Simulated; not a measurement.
# NaGeCl3 (model cell, started as cubic perovskite with Ge in the octahedra): following an unstable mode, part 2 of 3

Aim: this structure of NaGeCl3 (model cell, started as cubic perovskite with Ge in the octahedra) is to be tested for unstable modes, and one is followed downhill.

DFT PBEsol, scalar-relativistic, plane waves, PAW; PAW set soft_1.

So far, highest frequency on the path or at a solved wavevector (cm⁻¹): step 2 (phonons on a q mesh) 269. Also lowest frequency on the path (cm⁻¹): step 2 -89.5.

The structure was built from a prototype and need not be the compound's stable phase.

**6. Relaxing from the distorted cell**

Starting from the lowest point found, all atoms and the cell are let go, so that strain and other modes of the same symmetry can join in.

input.yaml

```yaml
crystal:
  lattice:
    - [5.1274103071, 0.0, 0.0]
    - [0.0, 5.1274103071, 0.0]
    - [0.0, 0.0, 5.1274103071]
  atoms:
    - { symbol: Na, position: [0.0675604527, -0.0675604527, -0.0675604527] }
    - { symbol: Ge, position: [0.4992384951, 0.5007615049, 0.5007615049] }
    - { symbol: Cl, position: [0.4820931386, 0.5179068614, 0.0064399055] }
    - { symbol: Cl, position: [0.4820931386, 0.0064399055, 0.5179068614] }
    - { symbol: Cl, position: [-0.0064399055, 0.5179068614, 0.5179068614] }
kpoints:
  mp_grid: { grid: [12, 12, 12] }
hamiltonian:
  xc: pbesol
  pseudopotentials: { kind: paw, paw: { folder: soft_1 }, xc_functional: pbe }
scf:
  occupations: { method: fixed }
output:
  forces: true
  stress: true
  eigenvalues: true
relax:
  adjacent_minimum: "off"
  f_tol: 0.002
  max_steps: 120
  cell: { stress_tol: 0.03 }
```

Command:

```bash
$ dft run input.yaml --threads 8 --pin off --max-ram 16384MiB --backend cpu --events-out ev --progress --plain --runs-dir out
```

Numbers of over 12 decimals in the logs are rounded to 6 here.

The program printed:

```text
[...]
Crystal: 5 atoms, lattice volume = 134.801 Å³
Basis set: ecut = 420 eV, 2601 PW (Γ), exchange–correlation on 72×72×72 points (8 copies of the dense FFT grid, shifted against one another)
Bands: 27, of which v1, the nominal top of the filled ones, is band 22 counted from 1 (21 counted from 0)
Symmetry: 6 space group operations
[...]
k-points: 189 of 1728 (time reversal used)
[...]
SCF iter   1: F=—  HF=-8918.735135 eV  |F-HF|=—  |Δ(HF+E_count)|=         —  Δρ=5.08e-2  dr2=3.14e0  ethr=3.10e-3  ⟨swp⟩=5.2  Hψ=21076  notcnv=0  defer=469
[...]
SCF iter  10: F=-8917.276076 eV  HF=-8917.276076 eV  |F-HF|=1.55e-8  |Δ(HF+E_count)|=   1.51e-7  Δρ=3.44e-6  dr2=2.00e-8  ethr=2.27e-10  ⟨swp⟩=13.7  Hψ=30457  notcnv=0
SCF 1 converged in 10 iterations: F = -8917.276076 eV  dr2 = 2.00e-8
[...]
relax step   1: F+E_penalty+E_count = -8917.27607567 eV  Δ(F+E_penalty+E_count) = +0.000e0 eV  max|allowed force component| = 1.307e-1 eV/Å  Δτ_max = 0.0000 Å  P = +0.392 GPa  Ω = 134.801 Å³  (10 SCF iters, dr2 threshold 1.00e-7 eV, accepted)
Crystal: 5 atoms, lattice volume = 137.325 Å³
Basis set: ecut = 420 eV, 2675 PW (Γ), exchange–correlation on 72×72×72 points (8 copies of the dense FFT grid, shifted against one another)
[...]
iter 1 solved again at ethr=1.07e-4 eV; its pass at ethr=3.10e-3 eV (dr2=4.70e-2 eV) is discarded
[...]
SCF iter   7: F=-8917.304908 eV  HF=-8917.304908 eV  |F-HF|=2.66e-7  |Δ(HF+E_count)|=   8.86e-7  Δρ=8.79e-6  dr2=1.57e-7  ethr=1.14e-9  ⟨swp⟩=11.5  Hψ=34443  notcnv=0
SCF 2 converged in 7 iterations: F = -8917.304908 eV  dr2 = 1.57e-7
relax step   2: F+E_penalty+E_count = -8917.30490829 eV  Δ(F+E_penalty+E_count) = -2.883e-2 eV  max|allowed force component| = 1.235e-1 eV/Å  Δτ_max = 0.0926 Å  P = -0.044 GPa  Ω = 137.325 Å³  energy of the carried Pulay correction = -1.439e-4 eV  (7 SCF iters, dr2 threshold 5.00e-7 eV, accepted)
Crystal: 5 atoms, lattice volume = 138.319 Å³
Basis set: ecut = 420 eV, 2705 PW (Γ), exchange–correlation on 72×72×72 points (8 copies of the dense FFT grid, shifted against one another)
[...]
SCF iter   7: F=-8917.344622 eV  HF=-8917.344622 eV  |F-HF|=8.65e-8  |Δ(HF+E_count)|=   1.04e-6  Δρ=6.54e-6  dr2=9.24e-8  ethr=1.14e-9  ⟨swp⟩=13.1  Hψ=28695  notcnv=0
SCF 3 converged in 7 iterations: F = -8917.344622 eV  dr2 = 9.24e-8
relax step   3: F+E_penalty+E_count = -8917.34462239 eV  Δ(F+E_penalty+E_count) = -3.971e-2 eV  max|allowed force component| = 9.608e-2 eV/Å  Δτ_max = 0.1950 Å  P = +0.277 GPa  Ω = 138.319 Å³  energy of the carried Pulay correction = -1.998e-4 eV  (7 SCF iters, dr2 threshold 5.00e-7 eV, accepted)
[... from here on, the SCF cycles and remarks between the steps are left out ...]
relax step   4: F+E_penalty+E_count = -8917.35375187 eV  Δ(F+E_penalty+E_count) = -9.129e-3 eV  max|allowed force component| = 1.221e-1 eV/Å  Δτ_max = 0.0967 Å  P = +0.070 GPa  Ω = 140.512 Å³  energy of the carried Pulay correction = -3.218e-4 eV  (7 SCF iters, dr2 threshold 5.00e-7 eV, accepted)
relax step   5: F+E_penalty+E_count = -8917.38033917 eV  Δ(F+E_penalty+E_count) = -2.659e-2 eV  max|allowed force component| = 1.416e-1 eV/Å  Δτ_max = 0.0592 Å  P = +0.160 GPa  Ω = 142.380 Å³  energy of the carried Pulay correction = -4.242e-4 eV  (7 SCF iters, dr2 threshold 5.00e-7 eV, accepted)
relax step   6: F+E_penalty+E_count = -8916.98202909 eV  Δ(F+E_penalty+E_count) = +3.983e-1 eV  max|allowed force component| = 1.646e0 eV/Å  Δτ_max = 0.1940 Å  P = +4.254 GPa  Ω = 148.903 Å³  energy of the carried Pulay correction = -7.712e-4 eV  (7 SCF iters, dr2 threshold 5.00e-7 eV, rejected (line search))
relax step   7: F+E_penalty+E_count = -8917.37473192 eV  Δ(F+E_penalty+E_count) = +5.607e-3 eV  max|allowed force component| = 9.432e-2 eV/Å  Δτ_max = 0.0946 Å  P = +0.084 GPa  Ω = 142.630 Å³  energy of the carried Pulay correction = -4.378e-4 eV  (12 SCF iters, rejected (line search))
relax step   8: F+E_penalty+E_count = -8917.39281435 eV  Δ(F+E_penalty+E_count) = -1.248e-2 eV  max|allowed force component| = 1.193e-1 eV/Å  Δτ_max = 0.0251 Å  P = +0.051 GPa  Ω = 144.313 Å³  energy of the carried Pulay correction = -5.287e-4 eV  (10 SCF iters, accepted)
relax step   9: F+E_penalty+E_count = -8917.40749848 eV  Δ(F+E_penalty+E_count) = -1.468e-2 eV  max|allowed force component| = 2.549e-2 eV/Å  Δτ_max = 0.0613 Å  P = +0.178 GPa  Ω = 147.865 Å³  energy of the carried Pulay correction = -7.171e-4 eV  (7 SCF iters, dr2 threshold 5.00e-7 eV, accepted)
relax step  10: F+E_penalty+E_count = -8917.40963248 eV  Δ(F+E_penalty+E_count) = -2.134e-3 eV  max|allowed force component| = 2.806e-2 eV/Å  Δτ_max = 0.0165 Å  P = +0.031 GPa  Ω = 149.844 Å³  energy of the carried Pulay correction = -8.200e-4 eV  (6 SCF iters, dr2 threshold 2.25e-7 eV, accepted)
relax step  11: F+E_penalty+E_count = -8917.41084408 eV  Δ(F+E_penalty+E_count) = -1.212e-3 eV  max|allowed force component| = 9.523e-3 eV/Å  Δτ_max = 0.0140 Å  P = +0.013 GPa  Ω = 150.848 Å³  energy of the carried Pulay correction = -8.716e-4 eV  (7 SCF iters, dr2 threshold 4.92e-8 eV, accepted)
relax step  12: F+E_penalty+E_count = -8917.41091193 eV  Δ(F+E_penalty+E_count) = -6.785e-5 eV  max|allowed force component| = 3.502e-3 eV/Å  Δτ_max = 0.0053 Å  P = -0.003 GPa  Ω = 151.238 Å³  energy of the carried Pulay correction = -8.916e-4 eV  (6 SCF iters, dr2 threshold 5.67e-9 eV, accepted)
relax step  13: F+E_penalty+E_count = -8917.41092319 eV  Δ(F+E_penalty+E_count) = -1.126e-5 eV  max|allowed force component| = 1.724e-4 eV/Å  Δτ_max = 0.0014 Å  P = +0.001 GPa  Ω = 151.208 Å³  energy of the carried Pulay correction = -8.901e-4 eV  (6 SCF iters, dr2 threshold 7.67e-10 eV, accepted)
relax step  14: F+E_penalty+E_count = -8917.41346340 eV  Δ(F+E_penalty+E_count) = -2.540e-3 eV  max|allowed force component| = 1.285e-3 eV/Å  Δτ_max = 0.0000 Å  P = +0.021 GPa  Ω = 151.208 Å³  stress off target by 5.40e-2 GPa  SCF on the basis re-selected at this cell (its energy is not comparable with the rows above)  (8 SCF iters)
relax step  15: F+E_penalty+E_count = -8917.41357936 eV  Δ(F+E_penalty+E_count) = -1.160e-4 eV  max|allowed force component| = 3.788e-3 eV/Å  Δτ_max = 0.0065 Å  P = -0.002 GPa  Ω = 151.797 Å³  energy of the carried Pulay correction = -3.372e-5 eV  (6 SCF iters, dr2 threshold 7.28e-9 eV, accepted)
relax step  16: F+E_penalty+E_count = -8917.41354785 eV  Δ(F+E_penalty+E_count) = +3.152e-5 eV  max|allowed force component| = 9.240e-3 eV/Å  Δτ_max = 0.0042 Å  P = +0.028 GPa  Ω = 152.012 Å³  energy of the carried Pulay correction = -4.622e-5 eV  (7 SCF iters, dr2 threshold 8.97e-10 eV, rejected (line search))
relax step  17: F+E_penalty+E_count = -8917.41356802 eV  Δ(F+E_penalty+E_count) = +1.134e-5 eV  max|allowed force component| = 1.902e-3 eV/Å  Δτ_max = 0.0024 Å  P = -0.014 GPa  Ω = 152.054 Å³  energy of the carried Pulay correction = -4.870e-5 eV  (8 SCF iters, accepted)
[...]
SCF iter   1: F=—  HF=-8917.413276 eV  |F-HF|=—  |Δ(HF+E_count)|=         —  Δρ=4.45e-5  dr2=7.28e-8  ethr=3.39e-7  ⟨swp⟩=4.0  Hψ=35824  notcnv=0  defer=565
eigensolver tolerance schedule: the retry pair's looser diagonalisation over-reported the residual by 2046.61 of it (diagonalisation noise at 0.29 of the residual, at the tolerance the schedule requests for it); recorded, not acted on — ethr = c·dr2/N_el stays at c = 1.0e-1
[...]
SCF iter   2: F=—  HF=-8917.413540 eV  |F-HF|=—  |Δ(HF+E_count)|=   2.65e-4  Δρ=2.24e-5  dr2=2.05e-8  ethr=1.65e-10  ⟨swp⟩=3.0  Hψ=11614  notcnv=0  defer=558
[...]
SCF iter   6: F=-8917.413618 eV  HF=-8917.413618 eV  |F-HF|=2.00e-11  |Δ(HF+E_count)|=   2.50e-9  Δρ=4.07e-8  dr2=5.30e-12  ethr=1.00e-12  ⟨swp⟩=15.4  Hψ=34703  notcnv=0
SCF 18 converged in 6 iterations: F = -8917.413618 eV  dr2 = 5.30e-12
relax step  18: F+E_penalty+E_count = -8917.41361787 eV  Δ(F+E_penalty+E_count) = -4.985e-5 eV  max|allowed force component| = 1.922e-3 eV/Å  Δτ_max = 0.0000 Å  P = -0.014 GPa  Ω = 152.054 Å³  stress off target by 1.57e-2 GPa  SCF on the basis re-selected at this cell (its energy is not comparable with the rows above)  (6 SCF iters)
[...]
SCF converged after 6 iterations
Free energy (F): -8917.413618 eV
[...]
Internal energy: -8917.413618 eV  (E = F + TS)
E sigma→0 (E₀):  -8917.413618 eV
Fermi energy:    2.637218 eV
[...]
--- Forces (eV/Å), atoms counted from 1 ---
  atom   1  Na     0.00117027    -0.00117027    -0.00117027
  atom   2  Ge     0.00192233    -0.00192233    -0.00192233
  atom   3  Cl    -0.00118035     0.00118035     0.00073004
  atom   4  Cl    -0.00118035     0.00073004     0.00118035
  atom   5  Cl    -0.00073004     0.00118035     0.00118035
  max |Σ_I F_I| component: 1.86e-6 eV/Å
--- Stress (GPa, compression-positive) ---
       -0.013863      -0.001870      -0.001870
       -0.001870      -0.013863       0.001870
       -0.001870       0.001870      -0.013863
  P = ⅓ Tr σ = -0.0139 GPa (-0.139 kbar)
--- Band table (eV; the first three rows and the last of 189) ---
  k-point 0: bands = [... 18 lower, -0.5257, -0.2665, -0.2665, -0.1154, 5.0334, 7.1151, 7.6925, 7.6925, ... 1 higher]
  k-point 1: bands = [... 18 lower, -0.5225, -0.2746, -0.2707, -0.1290, 5.0937, 7.1102, 7.6101, 7.6779, ... 1 higher]
  k-point 2: bands = [... 18 lower, -0.5315, -0.3055, -0.2370, -0.1579, 5.2674, 7.0000, 7.3978, 7.6441, ... 1 higher]
  k-point 188: bands = [... 18 lower, 0.0165, 0.0165, 0.1875, 2.6372, 4.0652, 4.2305, 4.2305, 6.2300, ... 1 higher]
--- Relaxed structure (16 steps of the walk, 13 accepted, 2 SCFs on fresh bases) ---
  F+E_penalty+E_count = -8917.41361787 eV   max|allowed force component| = 1.922e-3 eV/Å   (the final SCF, on the basis selected at the relaxed cell)
  cell:  # Å, volume = 152.0542 Å³
    - [5.348051, -0.241677, -0.241677]
    - [-0.241677, 5.348051, 0.241677]
    - [-0.241677, 0.241677, 5.348051]
  atoms:
    - { symbol: Na, position: [0.127569, -0.127569, -0.127569] }
    - { symbol: Ge, position: [0.504013, 0.495987, 0.495987] }
    - { symbol: Cl, position: [0.469612, 0.530388, 0.046261] }
    - { symbol: Cl, position: [0.469612, 0.046261, 0.530388] }
    - { symbol: Cl, position: [-0.046261, 0.530388, 0.530388] }
```

It took 3.3 min on 8 threads of Arm Neoverse V1, shared host; peak memory 1 GiB.

The steps of the relaxation:

| step | energy less that of the first step (eV) | largest force component (eV/Å) | pressure (GPa) | volume (Å³) |
| --- | --- | --- | --- | --- |
| 1 | 0.0000 | 0.1307 | 0.39 | 134.80 |
| 2 | -0.0288 | 0.1235 | -0.04 | 137.32 |
| 3 | -0.0685 | 0.0961 | 0.28 | 138.32 |
| 4 | -0.0777 | 0.1221 | 0.07 | 140.51 |
| 5 | -0.1043 | 0.1416 | 0.16 | 142.38 |
| 6 | 0.2940 | 1.6464 | 4.25 | 148.90 |
| 7 | -0.0987 | 0.0943 | 0.08 | 142.63 |
| 8 | -0.1167 | 0.1193 | 0.05 | 144.31 |
| 9 | -0.1314 | 0.0255 | 0.18 | 147.86 |
| 10 | -0.1336 | 0.0281 | 0.03 | 149.84 |
| 11 | -0.1348 | 0.0095 | 0.01 | 150.85 |
| 12 | -0.1348 | 0.0035 | 0.00 | 151.24 |
| 13 | -0.1348 | 0.0002 | 0.00 | 151.21 |
| 14* | -0.1374 | 0.0013 | 0.02 | 151.21 |
| 15 | -0.1375 | 0.0038 | 0.00 | 151.80 |
| 16 | -0.1375 | 0.0092 | 0.03 | 152.01 |
| 17 | -0.1375 | 0.0019 | -0.01 | 152.05 |
| 18* | -0.1375 | 0.0019 | -0.01 | 152.05 |

Relaxation steps marked * repeat the geometry before them on a plane-wave basis chosen anew for their cell, so energy and pressure can jump there. Relaxation steps 6, 7, 16 were tried and not accepted.

The run keeps the 6 symmetry operations that it works with, so distortions that break them were not tested.

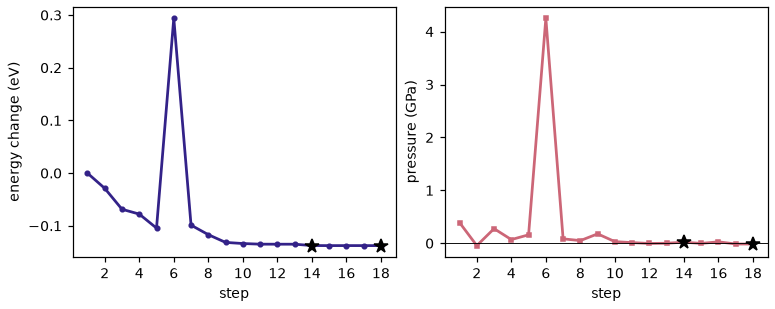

Energy and pressure along the relaxation. Stars mark steps on a basis chosen anew.

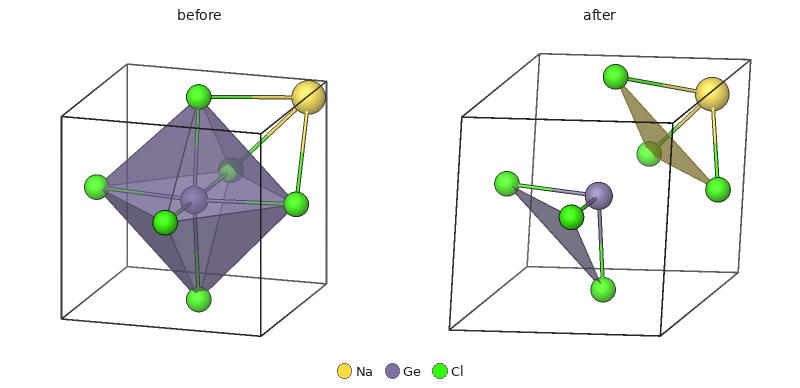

The structure before and after the relaxation, drawn at the same scale.

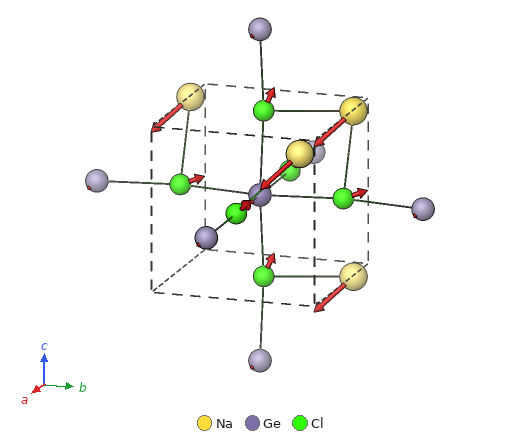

Displacements in the relaxation, exaggerated, measured against the changing cell; the longest in the cell stands for 0.61 Å. Some periodic images of atoms are drawn too.

| cell as run | before | after | change |
| --- | --- | --- | --- |
| a (Å) | 5.127 | 5.359 | +4.5 % |
| b (Å) | 5.127 | 5.359 | +4.5 % |
| c (Å) | 5.127 | 5.359 | +4.5 % |
| α (°) | 90.00 | 84.72 | -5.9 % |
| β (°) | 90.00 | 95.28 | +5.9 % |
| γ (°) | 90.00 | 95.28 | +5.9 % |
| volume (Å³/atom) | 26.96 | 30.41 | +12.8 % |

The atoms that moved most (Å, as changes of fractional coordinates times the final cell):

| atom | dx | dy | dz | length |
| --- | --- | --- | --- | --- |
| Na1 | 0.350 | -0.350 | -0.350 | 0.606 |
| Cl4 | -0.079 | 0.219 | 0.079 | 0.246 |
| Cl3 | -0.079 | 0.079 | 0.219 | 0.246 |
| Cl5 | -0.219 | 0.079 | 0.079 | 0.246 |
| Ge2 | 0.028 | -0.028 | -0.028 | 0.048 |

Final coordinates:

```xyz
5
Lattice="5.3481 -0.2417 -0.2417 -0.2417 5.3481 0.2417 -0.2417 0.2417 5.3481" Properties=species:S:1:pos:R:3 pbc="T T T"
Na    0.7439   -0.7439   -0.7439
Ge    2.4557    2.6506    2.6506
Cl    2.3721    2.7342    0.2621
Cl    2.3721    0.2621    2.7342
Cl   -0.5038    2.9759    2.9759
```

Numbers from this step:

| Quantity | Value |
| --- | --- |
| pressure | -0.01386 GPa |
| gap on the k-mesh | 1.428 eV |
| volume per atom | 30.41 Å³ |

The distorted start has space group R3m; the relaxation ends in R3m.

**7. The new phase in its own primitive cell**

The relaxed structure is symmetrised, reduced to its primitive cell and relaxed tightly, as its phonons need.

input.yaml, the sections that differ from step 6:

```yaml
crystal:
  lattice:
    - [3.6107516228, 2.0846684214, 3.3667628546]
    - [-3.6107516228, 2.0846684214, 3.3667628546]
    - [0.0, -4.1693368428, 3.3667628546]
  atoms:
    - { symbol: Na, position: [0.1275689851, 0.1275689851, 0.1275689851] }
    - { symbol: Ge, position: [0.504012822, 0.504012822, 0.504012822] }
    - { symbol: Cl, position: [0.4696122337, 0.953739045, 0.4696122337] }
    - { symbol: Cl, position: [0.953739045, 0.4696122337, 0.4696122337] }
    - { symbol: Cl, position: [0.4696122337, 0.4696122337, 0.953739045] }
kpoints:
  mp_grid: { grid: [9, 9, 9] }
relax:
  adjacent_minimum: "off"
  f_tol: 0.001
  max_steps: 60
  cell: { stress_tol: 0.01 }
# hamiltonian, scf, output: as in step 6
```

The program printed:

```text
[...]
Crystal: 5 atoms, lattice volume = 152.054 Å³
Basis set: ecut = 420 eV, 2933 PW (Γ), exchange–correlation on 72×72×72 points (8 copies of the dense FFT grid, shifted against one another)
Bands: 27, of which v1, the nominal top of the filled ones, is band 22 counted from 1 (21 counted from 0)
Symmetry: 6 space group operations
[...]
k-points: 85 of 729 (time reversal used)
[...]
cell:  # Å, volume = 151.9666 Å³
    - [3.609823, 2.084132, 3.366556]
    - [-3.609823, 2.084132, 3.366556]
    - [0, -4.168265, 3.366556]
  atoms:
    - { symbol: Na, position: [0.127520, 0.127520, 0.127520] }
    - { symbol: Ge, position: [0.504049, 0.504049, 0.504049] }
    - { symbol: Cl, position: [0.469570, 0.953836, 0.469570] }
    - { symbol: Cl, position: [0.953836, 0.469570, 0.469570] }
    - { symbol: Cl, position: [0.469570, 0.469570, 0.953836] }
[key lines of the parts left out:]
SCF converged after 6 iterations
Free energy (F): -8917.413698 eV
Fermi energy:    2.416039 eV
P = ⅓ Tr σ = -0.0035 GPa (-0.035 kbar)
```

It took 16 s on 8 threads; peak memory 0.75 GiB; 2.1 min of CPU time.

Little changed from the start: no atom moved by 0.005 Å and no cell edge by 0.1 %.

This step gave:

```
pressure           : -0.003483 GPa
gap on the k-mesh  : 1.788 eV
volume per atom    : 30.39 Å³
direct gap on mesh : 1.788 eV
```

The largest force component left is 0.53 meV/Å and the pressure is -0.003 GPa, within the tolerances set. The cell now holds 30.39 Å³/atom.

(Continued in part 3 of 3.)

[Logs are printed without paths, hosts, clocks, repeated set-up lines and the standing remarks that a program may print on its own settings, such as how far it seeks lower states.]

[Hosts, paths, dates, database ids (printed as entryN), source tags and the programs' standing remarks are cut or masked in the printed files.]
